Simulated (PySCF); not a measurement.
**C$_{3}$H$_{12}$O$_{4}$Si$_{2}$: density, localisation and related maps**

Input

```
{"job": {"kind": "nmr", "xc": "PBE0", "basis": "pcSseg-1"}, "charge": 0, "multiplicity": 1}
C     -2.942258    -1.085411     0.262229
C     -2.045711     0.119357     0.540164
C     -2.429628     1.304362    -0.338511
O     -0.719257    -0.276738     0.336604
Si     0.624769     0.587620     0.158576
O      1.736277    -0.578298     0.166102
Si     3.304655    -0.856472    -0.078966
O      3.856506     0.070156    -1.282284
O      4.200261    -0.471017     1.225984
H     -3.977394    -0.848478     0.492540
H     -2.625372    -1.928225     0.870322
H     -2.862700    -1.366230    -0.784901
H     -2.150826     0.415087     1.595905
H     -3.479431     1.548916    -0.199483
H     -2.255946     1.054594    -1.381674
H     -1.823389     2.169011    -0.083119
H      0.858674     1.481390     1.299736
H      0.681143     1.319221    -1.104606
H      3.367544    -2.270414    -0.396764
H      4.748183     0.403260    -1.229225
H      3.924980    -0.774747     2.085601
```

Command:

```sh
OMP_NUM_THREADS=1 python probes_run.py task.json out
```

Geometry: GFN2-xTB.

Method: PySCF, PBE0/pcSseg-1, SCF density, gas phase, non-relativistic.

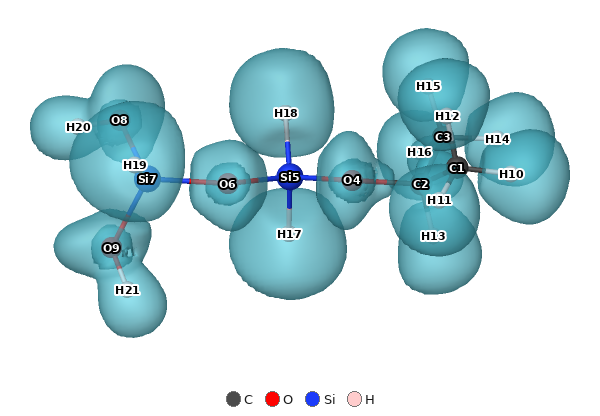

Figure 1. Isosurface of the ELF at 0.75 (cyan), seen at an oblique angle. Core shells and regions of very low density are left out.

Q: Identify the bonds, lone pairs and shells in this picture.

A: At this value the surface marks out two regions between bonded C–C atoms (shared pairs), ten regions around hydrogen nuclei, one region on O in which the atom's valence shell and bonds are merged, one region wrapped around O (its lone pairs, merged into a ring or cap) and two joined regions spread over several atoms (H, O), in which their bonds and any lone pairs are merged. Profiles from the grid: C–O (1.40 Å): the ELF peaks at about 0.90 between the atoms; a polar covalent bond. C–C (1.52 Å): the ELF peaks at about 0.95 between the atoms; localised, covalent bonding.

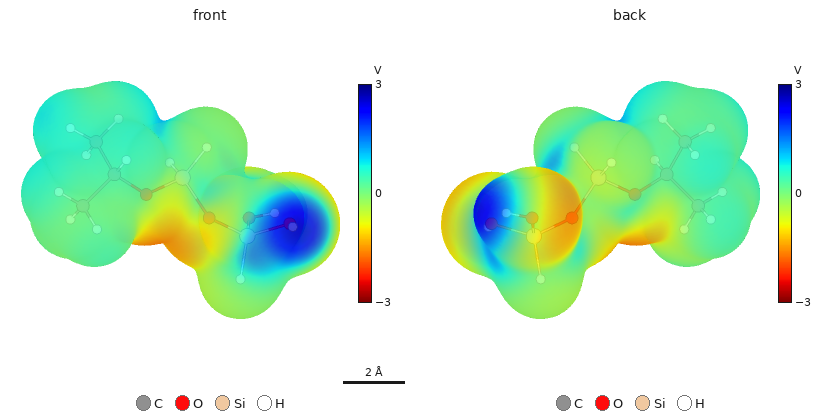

Figure 2. The electrostatic potential painted on the density surface at 0.002 e/bohr³, seen from the front and from behind; the colour scale runs from red (negative) to blue (positive).

Q: Where is the surface potential most negative and most positive?

A: The most negative region (about −1.6 V) lies over O4, the most positive (about +2.4 V) over H20 and H21. O4 is a likely acceptor of a hydrogen bond.

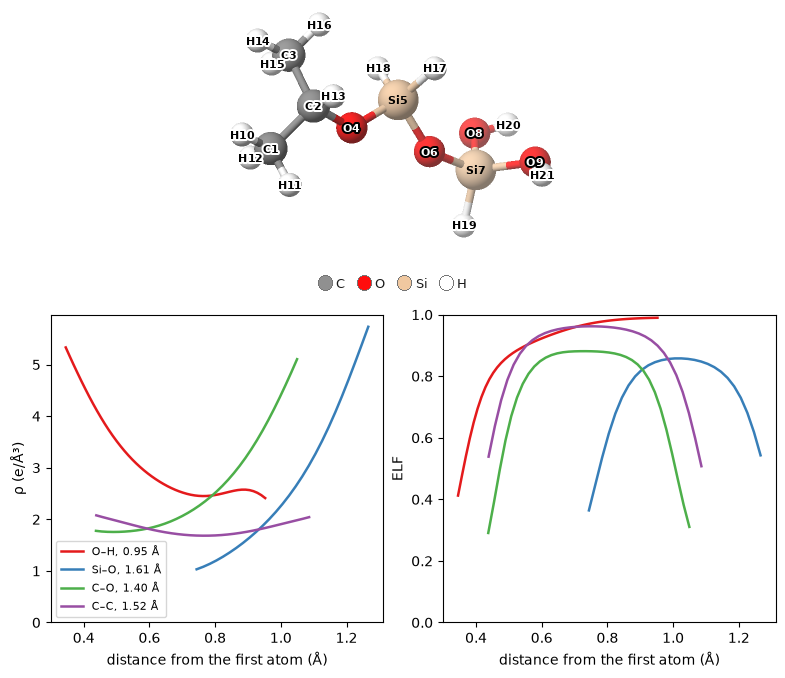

Figure 3. Electron density and electron localisation function along straight lines between neighbouring atoms. The curves leave out the atomic cores. The structure is drawn too.

Q: Compare the contacts.

A: O–H (0.95 Å): ρ is about 3.7 e/Å³ halfway; the ELF climbs to about 1 towards the hydrogen, as it does in any bond to H; an ordinary covalent bond to hydrogen.
Si–O (1.61 Å): the density is about 1.2 e/Å³ at the midpoint; the ELF peaks at about 0.85 between the atoms (a short, strongly polar bond).
C–O (1.40 Å): the density is about 2.1 e/Å³ at the midpoint, with its minimum of 1.8 e/Å³ about 0.5 Å from C; the ELF peaks at about 0.90 between the atoms; a polar covalent bond.
C–C (1.52 Å): the density is about 1.7 e/Å³ at the midpoint; the ELF peaks at about 0.95 between the atoms (a covalent bond).

Timing: the PBE0/pcSseg-1 NMR shielding run behind this (21 atoms in its input) took 1.9 min of wall time on one thread of Arm Neoverse N1, with a peak memory of 1.1 GiB. The host was shared, so the time is rough.
